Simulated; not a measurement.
# Simulated scanning tunnelling microscopy of Mo(210)

Constant-current images of Mo(210), simulated with PBE, 20 × 10 k-points in the plane, at a sample bias of −1 V and +1 V. Heights count from the topmost atom.

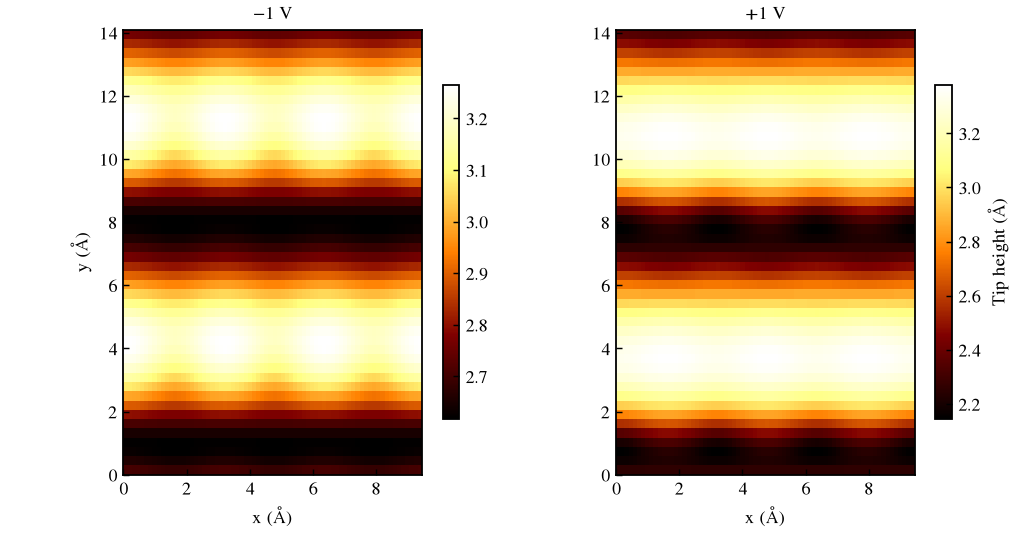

At −1 V, where electrons tunnel out of filled states of the sample, the tip stands highest between the atoms, and its height varies by 0.65 Å. At +1 V, where electrons tunnel into empty states of the sample, the tip stands highest along rows of Mo atoms, the edges of this face's steps, and its height varies by 1.23 Å. The images rest on the density of states at the tip's centre (Tersoff–Hamann), without a real tip's shape or forces.

Run time: 1.8 min on 4 threads of AMD EPYC 9R45 (Zen 5), shared host (SCF and DOS, PBE, Mo, 13 atoms, k-mesh 20×10×1, cutoff 420 eV).
